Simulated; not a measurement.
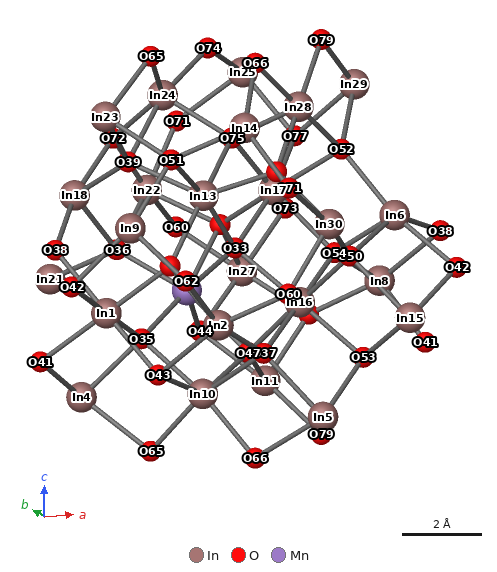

Starting structure of a defect cell of composition In$_{31}$O$_{48}$Mn (cell charge +2). Style: ball-and-stick. Shown: the atoms within 5.8 Å of the atom that moves most (axes of the cell of the calculation (origin shifted)), slightly off an axis.

The atoms of the start lie slightly off their symmetric places, so part of the fall in energy undoes that.

Level of theory: DFT, PBEsol, PAW, plane waves.

Set-up: plane-wave cutoff 420 eV; k-point mesh 1 × 1 × 1; mesh shifted by (0.25, 0.25, 0.25); collinear spin; atoms relaxed in a fixed cell; force threshold 0.03 eV/Å; at most 80 steps.

```xyz
80
Lattice="10.1614 0.0000 0.0000 0.0000 10.1614 0.0000 0.0000 0.0000 10.1614" Properties=species:S:1:pos:R:3 pbc="T T T"
In    2.5412    2.5263    2.5480
In    4.7610   10.1589    2.5578
In    0.3666   10.1598    7.6069
In    2.5314    4.7418    0.0102
In    7.6184    0.3343    0.0003
In   10.1472    2.5244    4.6955
In   10.1485    7.6351    0.3605
In    0.3419    5.1053    2.5535
In    2.5360    0.3419    5.1019
In    5.0892    2.5456    0.3437
In    7.5847    5.4481    0.0641
In    2.5741    9.8194   10.1221
In    5.0979    2.5201    5.4456
In    5.4471   10.1438    7.6048
In    9.8121   10.1440    2.5044
In    7.6379    2.5098    2.5805
In    7.6010    4.7415    5.0852
In    2.5472    5.4203    5.0872
In    0.0165    7.6166    5.4180
In    0.0281    2.5507    9.8066
In    2.5465    7.6288    2.5567
In    5.1002    7.6262    4.7246
In    2.5099    2.5208    7.6029
In    4.7704    5.0812    7.6149
In    7.6245    7.6082    7.6322
In    2.5370    7.6364    7.5592
In    7.6016    7.6034    2.5179
In    7.6169    2.5485    7.6037
In    9.8350    5.0994    7.6411
In    7.5863    9.8178    5.0790
In    5.0905    7.6331    9.8406
O     3.9409    1.5596    3.8568
O     6.2269    3.5226    3.8751
O     1.1332    1.5588    6.2559
O     3.8839    3.9534    1.5817
O     3.8855    6.1935    3.4927
O     6.2750    1.0987    1.5748
O     1.5936    3.8889    3.9840
O     3.4975    3.8434    6.1702
O     1.5413    6.2543    1.1154
O     1.0882    3.5243    1.1996
O     1.2039    1.0944    3.5344
O     3.5178    1.1996    1.1336
O     6.2009    6.6302    1.2178
O     3.9426    8.6224    1.1865
O     8.5825    8.9822    1.1281
O     6.6802    3.8965    1.0989
O     8.9714    1.1468    8.5793
O     6.6459    1.1956    6.2107
O     8.5722    1.2076    3.9430
O     3.8476    1.1479    6.6624
O     9.0269    3.4983    6.2815
O     9.0426    1.5731    1.2539
O     8.9740    3.9454    3.5460
O     8.9530    6.1960    1.5815
O     1.1172    8.5732    8.9487
O     1.2251    6.2036    6.6782
O     1.1950    3.9659    8.5837
O     1.1108    6.6255    3.8861
O     6.2693    9.0242    3.4796
O     1.1736    9.0728    1.5674
O     3.5445    8.9663    3.9581
O     1.5938    8.9579    6.2261
O     3.4721    6.2764    9.0409
O     3.9829    3.4684    8.9271
O     6.1940    1.5938    8.9581
O     1.5541    1.2027    9.0820
O     9.0838    6.6654    8.9673
O     8.9511    9.0523    6.6542
O     6.6432    8.9542    9.0296
O     6.1628    8.5863    6.2841
O     3.9228    6.6842    6.2757
O     9.0250    8.5896    3.8980
O     6.2814    6.1809    8.5655
O     6.2706    3.9675    6.6248
O     3.9100    9.0378    8.5797
O     8.6132    6.2846    6.1736
O     6.6415    6.2910    3.9842
O     8.6045    3.8696    9.0612
Mn    5.4158    5.0980    2.5598
```

Q: Where does the relaxation end?

A: The largest move is that of O33, 0.42 Å along [−3 3 −2]. Largest moves by element: O 0.42 Å, In 0.09 Å, Mn 0.05 Å. The lattice vectors keep their values. Near-neighbour distances that change, for instance: O33–Mn80 2.207 → 1.828 Å, O44–Mn80 2.183 → 1.829 Å, O35–Mn80 2.148 → 1.831 Å, O36–Mn80 2.101 → 1.831 Å. Among the angles between lasting bonds that change: O33–In17–O78 80.6° → 66.9°, O33–In16–O47 80.1° → 67.3°, In13–O33–Mn80 124.6° → 136.2°. After 7 geometry steps the energy has fallen by 2.844 eV per cell of the calculation. Largest force component: 1.8 eV/Å at the start, 0.013 eV/Å at the end. The run took 14 s on 1 × NVIDIA GB200 with 8 threads of Arm Neoverse-V2, peak memory 2.1 GiB.

History of the run:

| step | E − E(0), meV/atom | largest force component, eV/Å |
| --- | --- | --- |
| 0 | 0.00 | 1.7938 |
| 1 | -23.38 | 0.9380 |
| 2 | -31.37 | 0.9288 |
| 3 | -34.64 | 0.4163 |
| 4 | -35.37 | 0.1953 |
| 5 | -35.43 | 0.1828 |
| 6 | -35.53 | 0.0521 |
| 7 | -35.55 | 0.0131 |

After the run, drawn alike:

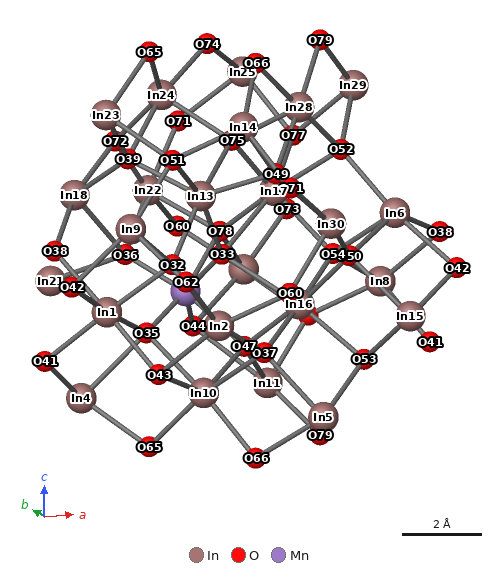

Limits of the set-up: the cell is charged, on a uniform background, and energies carry no finite-size correction.
